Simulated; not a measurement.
# Superlattices: AlGaAs2 by DFT and G0W0, part 3 of 4

How does the period move the gap in AlGaAs2, and do the levels of theory agree on it?

PBEsol, HSE06 and G0W0, plane waves, PAW. Known limits of the many-body steps: not at the basis limit; no spin-orbit coupling; coarse k mesh.

So far. Step 9 (AlGaAs2, (GaAs)2(AlAs)2 along [001]: PBEsol+SOC): The gap stands −0.10 eV against PBEsol. Step 10 (AlGaAs2, (GaAs)3(AlAs)3 along [001]: PBEsol): The gap is direct, at Γ.

The structure was built from a prototype and need not be the compound's stable phase.

### 11. AlGaAs2, (GaAs)3(AlAs)3 along [001]: G0W0

This step: G0W0 on PBEsol, plane waves, PAW.

File input.yaml:

```yaml
crystal:
  lattice:
    - [4.0118683384, 0.0, 0.0]
    - [0.0, 4.0119111164, 0.0]
    - [0.0, 0.0, 16.9637748046]
  atoms:
    - { symbol: Ga, position: [0.0, 0.0, 0.0419003233] }
    - { symbol: As, position: [0.5, 0.0, 0.1250116697] }
    - { symbol: Ga, position: [0.5, 0.5, 0.2080744508] }
    - { symbol: As, position: [0.0, 0.5, 0.2911371925] }
    - { symbol: Ga, position: [0.0, 0.0, 0.3742439539] }
    - { symbol: As, position: [0.5, 0.0, 0.4576296887] }
    - { symbol: Al, position: [0.5, 0.5, 0.5409360475] }
    - { symbol: As, position: [0.0, 0.5, 0.6244841779] }
    - { symbol: Al, position: [0.0, 0.0, 0.7080708943] }
    - { symbol: As, position: [0.5, 0.0, 0.7916585459] }
    - { symbol: Al, position: [0.5, 0.5, 0.8752045984] }
    - { symbol: As, position: [0.0, 0.5, 0.9585108917] }
kpoints:
  mp_grid: { grid: [4, 4, 2] }
hamiltonian:
  xc: pbesol
scf:
  occupations: { method: fixed }
gw:
  n_empty_bands: 814
  ecut_chi: 120.0
  qp_bands: [v4, c4]
  qp_kpoints: band_edges
  screening: { model: contour_deformation }
```

The run is started by

```
$ dft run input.yaml --threads 3 --pin off --max-ram 92160MiB --backend cuda --events-out ev --progress --plain --runs-dir out --devices 1 --max-vram 13GiB  # rebuilt from the run's record
```

Numbers of over 12 decimals in the logs are rounded to 6 here.

The log of the run:

```text
[...]
GPUs: using 1 of 1 available (devices: 1).
[...]
GPU FFT provider: cuFFT
GPU libraries: cuBLAS 13.8.2, cuFFT 12.4.0, cuSOLVER 12.3.4
Crystal: 12 atoms, lattice volume = 273.036 Å³
Basis set: ecut = 420 eV, 5297 PW (Γ)
Bands: 83, of which v1, the nominal top of the filled ones, is band 69 counted from 1 (68 counted from 0)
Symmetry: 4 space group operations
[...]
k-points: 18 of 32
[...]
0    73      8.8482    -7.1022    -3.8191   -11.0408  0.7809     8.9679     8.9676  root
[...]
17    70      8.8029    -6.0264    -3.7495    -9.8678  0.7798     8.8949     8.8947  root
    17    71      8.8029    -6.0264    -3.7495    -9.8678  0.7798     8.8949     8.8947  root
    17    72      9.1294    -6.8170    -3.7755   -10.6692  0.7827     9.2062     9.2061  root
    17    73      9.1294    -6.8170    -3.7755   -10.6692  0.7827     9.2062     9.2061  root
[key lines of the parts left out:]
SCF converged after 8 iterations
Free energy (F): -41685.600961 eV
Fermi energy:    7.132850 eV
```

It took 2.4 min on 1 × NVIDIA H100 80GB HBM3 (shared by 6 runs) with 3 threads of AMD EPYC 7R13 (Zen 3), shared host; peak memory 4.4 GiB; 4.4 min of CPU time.

This step gave:

```
bands summed                                 : 883
RPA ε∞ on this mesh (eigenvalues)            : 13.70, 17.71, 17.71
plane waves in the screening matrix          : 803
G0W0 gap on the mesh                         : 1.801 eV
k of the valence top                         : 0, 0, 0
k of the conduction bottom                   : 0, 0, -0.5
starting gap on the mesh                     : 1.059 eV
least direct G0W0 gap on the computed points : 1.815 eV
```

The gap on the mesh goes from 1.06 eV to 1.80 eV, a correction of +0.74 eV, though a band edge has moved to another state.

### 12. AlGaAs2, (GaAs)3(AlAs)3 along [001]: HSE06

This step: DFT, HSE06, plane waves, PAW.

Edit input.yaml of step 11 so:

```diff
@@ -20,11 +20,19 @@
   mp_grid: { grid: [4, 4, 2] }
+  band_path:
+    path:
+      - [0.0, 0.0, 0.0]
+      - [0.5, 0.0, 0.0]
+      - [0.5, 0.5, 0.0]
+      - [0.0, 0.5, 0.0]
+      - [0.0, 0.0, 0.5]
+      - [0.5, 0.0, 0.5]
+      - [0.5, 0.5, 0.5]
+      - [0.0, 0.5, 0.5]
+    npoints: 1
 hamiltonian:
-  xc: pbesol
+  xc: hse06
 scf:
   occupations: { method: fixed }
-gw:
-  n_empty_bands: 814
-  ecut_chi: 120.0
-  qp_bands: [v4, c4]
-  qp_kpoints: band_edges
-  screening: { model: contour_deformation }
+  n_extra_bands: 8
+output:
+  eigenvalues: true
```

The log of the run:

```text
[...]
GPUs: using 1 of 1 available (devices: 1).
[...]
GPU FFT provider: cuFFT
GPU libraries: cuBLAS 13.8.2, cuFFT 12.4.0, cuSOLVER 12.3.4
Crystal: 12 atoms, lattice volume = 273.036 Å³
Basis set: ecut = 420 eV, 5297 PW (Γ)
Bands: 77, of which v1, the nominal top of the filled ones, is band 69 counted from 1 (68 counted from 0)
Symmetry: 4 space group operations
[...]
k-points: 18 of 32
[...]
E sigma→0 (E₀):  -42113.549903 eV
Fermi energy:    6.821660 eV
[...]
--- Band table (eV; the first three rows and the last of 18) ---
  k-point 0: bands = [... 65 lower, 5.8265, 6.8071, 6.8072, 6.8217, 8.8051, 8.8395, 9.2084, 9.2870, ... 4 higher]
  k-point 1: bands = [... 65 lower, 6.3311, 6.3312, 6.6258, 6.6259, 8.7806, 9.0977, 9.5146, 9.5568, ... 4 higher]
  k-point 2: bands = [... 65 lower, 5.9216, 6.0901, 6.1076, 6.5648, 9.5135, 9.5793, 9.6088, 10.0716, ... 4 higher]
  k-point 17: bands = [... 65 lower, 3.9683, 3.9684, 3.9801, 3.9802, 9.2348, 9.2348, 9.5592, 9.5592, ... 4 higher]
[key lines of the parts left out:]
Free energy (F): -42113.549903 eV
```

Elapsed: 80 s, on 1 × NVIDIA H100 80GB HBM3 (shared by 6 runs) with 3 threads; peak memory 1.8 GiB.

Numbers from this step:

* gap: 1.959 eV
* valence top at: Γ
* conduction bottom at: Z
* least direct gap: 1.983 eV

The gap stands +0.89 eV against PBEsol, and the conduction bottom moves to (0.000, 0.000, 0.500).

### 13. AlGaAs2, (GaAs)3(AlAs)3 along [001]: PBEsol+SOC

This step: DFT, PBEsol with spin-orbit coupling, plane waves, PAW.

Edit input.yaml of step 12 so:

```diff
@@ -19,3 +19,3 @@
 kpoints:
-  mp_grid: { grid: [4, 4, 2] }
+  mp_grid: { grid: [6, 6, 2] }
   band_path:
@@ -32,7 +32,12 @@
 hamiltonian:
-  xc: hse06
+  xc: pbesol
 scf:
-  occupations: { method: fixed }
-  n_extra_bands: 8
+  occupations: { method: fermi_dirac, width: 0.02 }
+  n_extra_bands: 16
+magnetization:
+  noncollinear: true
+  spin_orbit: true
 output:
   eigenvalues: true
+  forces: true
+  stress: true
```

The log of the run:

```text
[...]
GPUs: using 1 of 1 available (devices: 1).
[...]
GPU FFT provider: cuFFT
GPU libraries: cuBLAS 13.8.2, cuFFT 12.4.0, cuSOLVER 12.3.4
Crystal: 12 atoms, lattice volume = 273.036 Å³
Basis set: ecut = 420 eV, 5297 PW (Γ), exchange–correlation on 54×54×240 points (8 copies of the dense FFT grid, shifted against one another)
[...]
k-point 0: bands = [... 134 lower, 7.2137, 7.2137, 7.2217, 7.2217, 8.1850, 8.1850, 8.3770, 8.3770, ... 12 higher]
  k-point 1: bands = [... 134 lower, 6.8631, 6.8631, 7.0352, 7.0352, 8.3447, 8.3447, 8.6669, 8.6669, ... 12 higher]
  k-point 2: bands = [... 134 lower, 6.5499, 6.5698, 7.0435, 7.0475, 8.7995, 8.8075, 9.1987, 9.2094, ... 12 higher]
  k-point 31: bands = [... 134 lower, 4.5146, 4.5146, 4.5335, 4.5335, 8.8004, 8.8004, 8.8022, 8.8022, ... 12 higher]
[key lines of the parts left out:]
SCF converged after 10 iterations
Magnetization: |M| = 0.0000 μB,  M = (+0.0000, +0.0000, +0.0000) μB
Free energy (F): -41686.812058 eV
Fermi energy:    7.708472 eV
P = ⅓ Tr σ = -0.0095 GPa (-0.095 kbar)
```

It took 16 s on 1 × NVIDIA H100 80GB HBM3 (shared by 6 runs) with 3 threads; peak memory 1.3 GiB.

This step gave:

```yaml
pressure: -0.009483 GPa
gap: 0.9633 eV
valence_top_at: Γ
conduction_bottom_at: Γ
least_direct_gap: 0.9633 eV
```

The gap stands −0.10 eV against PBEsol.

### 14. AlGaAs2, (GaAs)4(AlAs)4 along [001]: PBEsol

This step: DFT, PBEsol, plane waves, PAW.

File input.yaml:

```yaml
crystal:
  lattice:
    - [4.0118785225, 0.0, 0.0]
    - [0.0, 4.0119350278, 0.0]
    - [0.0, 0.0, 22.6165437111]
  atoms:
    - { symbol: Ga, position: [0.0, 0.0, 0.0315546965] }
    - { symbol: As, position: [0.5, 0.0, 0.0938715854] }
    - { symbol: Ga, position: [0.5, 0.5, 0.1561601934] }
    - { symbol: As, position: [0.0, 0.5, 0.2184744516] }
    - { symbol: Ga, position: [0.0, 0.0, 0.2807878426] }
    - { symbol: As, position: [0.5, 0.0, 0.3430783812] }
    - { symbol: Ga, position: [0.5, 0.5, 0.4053951285] }
    - { symbol: As, position: [0.0, 0.5, 0.4679348848] }
    - { symbol: Al, position: [0.0, 0.0, 0.5304173579] }
    - { symbol: As, position: [0.5, 0.0, 0.5930920996] }
    - { symbol: Al, position: [0.5, 0.5, 0.6557829735] }
    - { symbol: As, position: [0.0, 0.5, 0.7184768723] }
    - { symbol: Al, position: [0.0, 0.0, 0.7811693708] }
    - { symbol: As, position: [0.5, 0.0, 0.8438610855] }
    - { symbol: Al, position: [0.5, 0.5, 0.9065338597] }
    - { symbol: As, position: [0.0, 0.5, 0.9690166248] }
kpoints:
  mp_grid: { grid: [6, 6, 2] }
  band_path:
    path:
      - [[0.0, 0.0, 0.0], [0.5, 0.0, 0.0], [0.5, 0.5, 0.0], [0.0, 0.5, 0.0], [0.0, 0.0, 0.0], [0.0, 0.0, 0.5], [0.5, 0.0, 0.5], [0.5, 0.5, 0.5], [0.0, 0.5, 0.5], [0.0, 0.0, 0.5]]
      - [[0.5, 0.0, 0.0], [0.5, 0.0, 0.5]]
      - [[0.0, 0.5, 0.0], [0.0, 0.5, 0.5]]
      - [[0.5, 0.5, 0.0], [0.5, 0.5, 0.5]]
    npoints: 10
hamiltonian:
  xc: pbesol
scf:
  occupations: { method: fermi_dirac, width: 0.02 }
  n_extra_bands: 9
output:
  eigenvalues: true
  forces: true
  stress: true
  write_density: true
  write_potential: true
  elf: true
  volumetric_format: npy
```

The log of the run:

```text
[...]
GPUs: using 1 of 1 available (devices: 1).
[...]
GPU FFT provider: cuFFT
GPU libraries: cuBLAS 13.8.2, cuFFT 12.4.0, cuSOLVER 12.3.4
Crystal: 16 atoms, lattice volume = 364.022 Å³
Basis set: ecut = 420 eV, 7107 PW (Γ), exchange–correlation on 54×54×320 points (8 copies of the dense FFT grid, shifted against one another)
[...]
k-point 0: bands = [... 88 lower, 6.5244, 7.1164, 7.1416, 7.1417, 8.1612, 8.3489, 8.6051, 8.7342, ... 5 higher]
  k-point 1: bands = [... 88 lower, 6.7931, 6.7932, 7.0692, 7.0694, 8.3198, 8.5641, 8.6428, 8.8770, ... 5 higher]
  k-point 2: bands = [... 88 lower, 6.5379, 6.6957, 6.7502, 7.0510, 8.7859, 9.0538, 9.1331, 9.1754, ... 5 higher]
  k-point 31: bands = [... 88 lower, 4.5394, 4.5589, 4.5640, 4.5765, 8.5526, 8.6094, 8.8836, 8.9131, ... 5 higher]
[key lines of the parts left out:]
SCF converged after 8 iterations
Free energy (F): -55581.145888 eV
Fermi energy:    7.660114 eV
P = ⅓ Tr σ = 0.0030 GPa (0.030 kbar)
```

Wall time 17 s (1 × NVIDIA H100 80GB HBM3 (shared by 6 runs) with 3 threads); peak memory 1.5 GiB; 29 s of CPU time.

This step gave:

| Item | Value |
| --- | --- |
| pressure | 0.002996 GPa |
| gap | 1.019 eV |
| valence top at | Γ |
| conduction bottom at | Γ |
| least direct gap | 1.019 eV |

The gap is direct, at Γ.

Electronic bands along the path, in eV, zero at the top of the highest nominally filled band:

```csv
point,band 89,band 90,band 91,band 92,band 93,band 94,band 95,band 96
Γ,-0.62,-0.03,0.00,0.00,1.02,1.21,1.46,1.59
X,-1.01,-1.00,-1.00,-0.99,1.35,1.37,2.36,2.37
S,-2.46,-2.46,-2.46,-2.46,1.25,1.28,1.84,1.84
Y,-1.01,-1.00,-1.00,-0.99,1.35,1.37,2.36,2.37
Γ,-0.62,-0.03,0.00,0.00,1.02,1.21,1.46,1.59
Z,-0.35,-0.35,-0.07,-0.07,1.18,1.42,1.50,1.74
U,-1.05,-1.03,-1.00,-0.99,1.53,1.57,1.98,1.99
R,-2.60,-2.58,-2.58,-2.57,1.41,1.47,1.74,1.77
T,-1.04,-1.03,-1.00,-0.99,1.53,1.57,1.98,1.99
Z,-0.35,-0.35,-0.07,-0.07,1.18,1.42,1.50,1.74
jump to X,-1.01,-1.00,-1.00,-0.99,1.35,1.37,2.36,2.37
U,-1.05,-1.03,-1.00,-0.99,1.53,1.57,1.98,1.99
jump to Y,-1.01,-1.00,-1.00,-0.99,1.35,1.37,2.36,2.37
T,-1.04,-1.03,-1.00,-0.99,1.53,1.57,1.98,1.99
jump to S,-2.46,-2.46,-2.46,-2.46,1.25,1.28,1.84,1.84
R,-2.60,-2.58,-2.58,-2.57,1.41,1.47,1.74,1.77
```

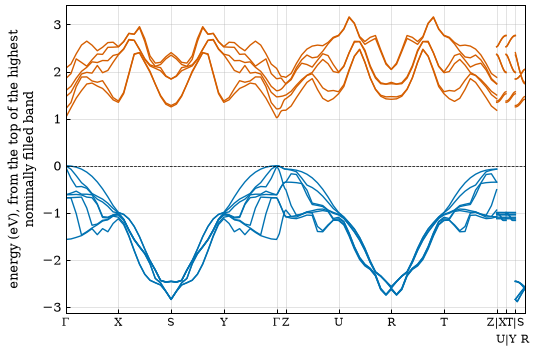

Electronic bands along the path; lines of filled and empty bands in two colours.

The cell holds 16 atoms: 4 Ga, 8 As and 4 Al. Its edges and angles: a = 4.012 Å, b = 4.012 Å, c = 22.617 Å, α = 90.0°, β = 90.0°, γ = 90.0°. It derives from GaAs. Regions: GaAs, 8 atoms (4 Ga and 4 As); AlAs, 8 atoms (4 Al and 4 As). The structure's axis is c.

The structure was relaxed with PBEsol.

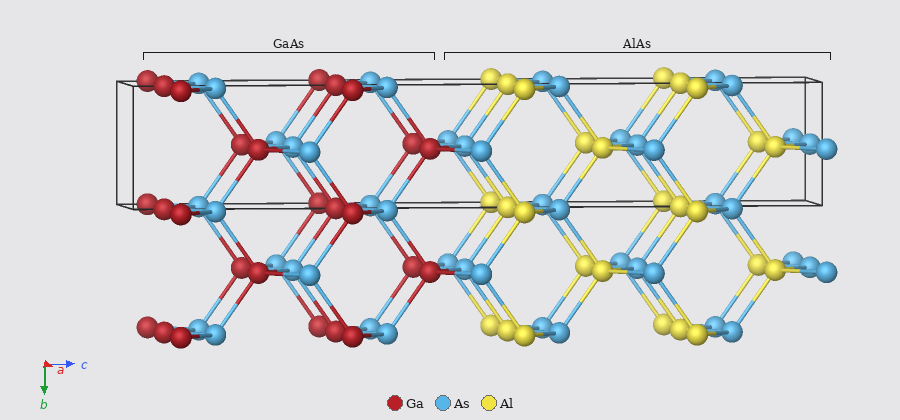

The cell of this member (gallium red, arsenic blue, aluminium yellow). 2×2×1 cells are drawn. Some periodic images of atoms are drawn too.

### 15. AlGaAs2, (GaAs)4(AlAs)4 along [001]: G0W0

This step: G0W0 on PBEsol, plane waves, PAW.

input.yaml, the sections that differ from step 14:

```yaml
kpoints:
  mp_grid: { grid: [4, 4, 2] }
scf:
  occupations: { method: fixed }
gw:
  n_empty_bands: 1086
  ecut_chi: 120.0
  qp_bands: [v4, c4]
  qp_kpoints: band_edges
  screening: { model: contour_deformation }
# crystal, hamiltonian: as in step 14
# output: removed
```

The log of the run:

```text
[...]
GPUs: using 1 of 1 available (devices: 1).
[...]
GPU FFT provider: cuFFT
GPU libraries: cuBLAS 13.8.2, cuFFT 12.4.0, cuSOLVER 12.3.4
Crystal: 16 atoms, lattice volume = 364.022 Å³
Basis set: ecut = 420 eV, 7107 PW (Γ)
Bands: 111, of which v1, the nominal top of the filled ones, is band 92 counted from 1 (91 counted from 0)
Symmetry: 4 space group operations
k-points: 18 of 32
[...]
0    96      8.7438    -7.0228    -3.7958   -10.9271  0.7853     8.8524     8.8522  root
[...]
17    93      8.5507    -5.9127    -3.6751    -9.6817  0.7839     8.6447     8.6445  root
    17    94      8.6077    -5.9436    -3.6839    -9.7212  0.7837     8.7015     8.7014  root
    17    95      8.8919    -6.7254    -3.7069   -10.5074  0.7875     8.9670     8.9669  root
    17    96      8.9207    -6.6962    -3.7136   -10.4858  0.7868     8.9968     8.9967  root
[key lines of the parts left out:]
SCF converged after 8 iterations
Free energy (F): -55580.809239 eV
Fermi energy:    7.159445 eV
```

The job ended after 5.4 min (1 × NVIDIA H100 80GB HBM3 (shared by 6 runs) with 3 threads; peak memory 7 GiB; 8.8 min of CPU time).

Numbers from this step:

* bands summed: 1178
* RPA ε∞ on this mesh (eigenvalues): 12.93, 17.37, 17.37
* plane waves in the screening matrix: 1069
* G0W0 gap on the mesh: 1.752 eV
* k of the valence top: 0, 0, 0
* k of the conduction bottom: 0, 0, -0.5
* starting gap on the mesh: 1.010 eV
* least direct G0W0 gap on the computed points: 1.816 eV

The gap on the mesh goes from 1.01 eV to 1.75 eV, a correction of +0.74 eV, though a band edge has moved to another state.

### 16. AlGaAs2, (GaAs)4(AlAs)4 along [001]: HSE06

This step: DFT, HSE06, plane waves, PAW.

Edit input.yaml of step 15 so:

```diff
@@ -23,12 +23,20 @@
 kpoints:
-  mp_grid: { grid: [4, 4, 2] }
+  mp_grid: { grid: [4, 4, 1] }
+  band_path:
+    path:
+      - [0.0, 0.0, 0.0]
+      - [0.5, 0.0, 0.0]
+      - [0.5, 0.5, 0.0]
+      - [0.0, 0.5, 0.0]
+      - [0.0, 0.0, 0.5]
+      - [0.5, 0.0, 0.5]
+      - [0.5, 0.5, 0.5]
+      - [0.0, 0.5, 0.5]
+    npoints: 1
 hamiltonian:
-  xc: pbesol
+  xc: hse06
 scf:
   occupations: { method: fixed }
-gw:
-  n_empty_bands: 1086
-  ecut_chi: 120.0
-  qp_bands: [v4, c4]
-  qp_kpoints: band_edges
-  screening: { model: contour_deformation }
+  n_extra_bands: 9
+output:
+  eigenvalues: true
```

The log of the run:

```text
[...]
GPUs: using 1 of 1 available (devices: 1).
[...]
GPU FFT provider: cuFFT
GPU libraries: cuBLAS 13.8.2, cuFFT 12.4.0, cuSOLVER 12.3.4
Crystal: 16 atoms, lattice volume = 364.022 Å³
Basis set: ecut = 420 eV, 7107 PW (Γ)
Bands: 101, of which v1, the nominal top of the filled ones, is band 92 counted from 1 (91 counted from 0)
Symmetry: 4 space group operations
k-points: 9 of 16
[...]
E sigma→0 (E₀):  -56151.386308 eV
Fermi energy:    6.835219 eV
[...]
--- Band table (eV; the first three rows and the last of 9) ---
  k-point 0: bands = [... 88 lower, 6.1799, 6.8331, 6.8351, 6.8352, 8.7286, 8.8685, 9.0457, 9.1776, ... 5 higher]
  k-point 1: bands = [... 88 lower, 6.1697, 6.2026, 6.2205, 6.5905, 9.4524, 9.5192, 9.6023, 9.8487, ... 5 higher]
  k-point 2: bands = [... 88 lower, 5.7585, 5.7621, 5.7642, 5.7648, 9.0312, 9.0573, 10.0665, 10.0784, ... 5 higher]
  k-point 8: bands = [... 88 lower, 4.1731, 4.1768, 4.1801, 4.1802, 8.8102, 8.8396, 9.4331, 9.4332, ... 5 higher]
[key lines of the parts left out:]
Free energy (F): -56151.386308 eV
```

Elapsed: 66 s, on 1 × NVIDIA H100 80GB HBM3 (shared by 6 runs) with 3 threads; peak memory 1.9 GiB; 2.4 min of CPU time.

This step gave:

* gap: 1.893 eV
* valence top at: Γ
* conduction bottom at: Γ
* least direct gap: 1.893 eV

The gap stands +0.87 eV against PBEsol.

### 17. AlGaAs2, (GaAs)4(AlAs)4 along [001]: PBEsol+SOC

This step: DFT, PBEsol with spin-orbit coupling, plane waves, PAW.

Edit input.yaml of step 16 so:

```diff
@@ -23,3 +23,3 @@
 kpoints:
-  mp_grid: { grid: [4, 4, 1] }
+  mp_grid: { grid: [6, 6, 2] }
   band_path:
@@ -36,7 +36,12 @@
 hamiltonian:
-  xc: hse06
+  xc: pbesol
 scf:
-  occupations: { method: fixed }
-  n_extra_bands: 9
+  occupations: { method: fermi_dirac, width: 0.02 }
+  n_extra_bands: 18
+magnetization:
+  noncollinear: true
+  spin_orbit: true
 output:
   eigenvalues: true
+  forces: true
+  stress: true
```

The log of the run:

```text
[...]
GPUs: using 1 of 1 available (devices: 1).
[...]
GPU FFT provider: cuFFT
GPU libraries: cuBLAS 13.8.2, cuFFT 12.4.0, cuSOLVER 12.3.4
Crystal: 16 atoms, lattice volume = 364.022 Å³
Basis set: ecut = 420 eV, 7107 PW (Γ), exchange–correlation on 54×54×320 points (8 copies of the dense FFT grid, shifted against one another)
[...]
k-point 0: bands = [... 180 lower, 7.2271, 7.2271, 7.2461, 7.2461, 8.1630, 8.1630, 8.3486, 8.3486, ... 14 higher]
  k-point 1: bands = [... 180 lower, 7.0049, 7.0049, 7.1694, 7.1694, 8.3193, 8.3193, 8.5665, 8.5665, ... 14 higher]
  k-point 2: bands = [... 180 lower, 6.7634, 6.7694, 7.0705, 7.0740, 8.7814, 8.7896, 9.0503, 9.0580, ... 14 higher]
  k-point 31: bands = [... 180 lower, 4.6081, 4.6081, 4.6161, 4.6161, 8.5515, 8.5515, 8.6086, 8.6086, ... 14 higher]
[key lines of the parts left out:]
SCF converged after 10 iterations
Magnetization: |M| = 0.0000 μB,  M = (+0.0000, +0.0000, +0.0000) μB
Free energy (F): -55582.424385 eV
Fermi energy:    7.707987 eV
P = ⅓ Tr σ = -0.0020 GPa (-0.020 kbar)
```

Wall time 21 s (1 × NVIDIA H100 80GB HBM3 (shared by 6 runs) with 3 threads); peak memory 1.5 GiB.

Numbers from this step:

| Item | Value |
| --- | --- |
| pressure | -0.001984 GPa |
| gap | 0.9168 eV |
| valence top at | Γ |
| conduction bottom at | Γ |
| least direct gap | 0.9168 eV |

The gap stands −0.10 eV against PBEsol.

[end of part 3 of 4]

[Paths, hosts, dates, memory and timing lines, banners, echoed tables and standing remarks are left out of the program output.]

[Logs are printed without paths, hosts, clocks, repeated set-up lines and the standing remarks that a program may print on its own settings, such as how far it seeks lower states.]

[Runs of the session that timed out or met a known fault of the program may be left out.]

[Cells called generated may have been cut or substituted from an entry of the Crystallography Open Database or the Materials Project.]

[Hosts, paths, dates, database ids (printed as entryN), source tags and the programs' standing remarks are cut or masked in the printed files.]
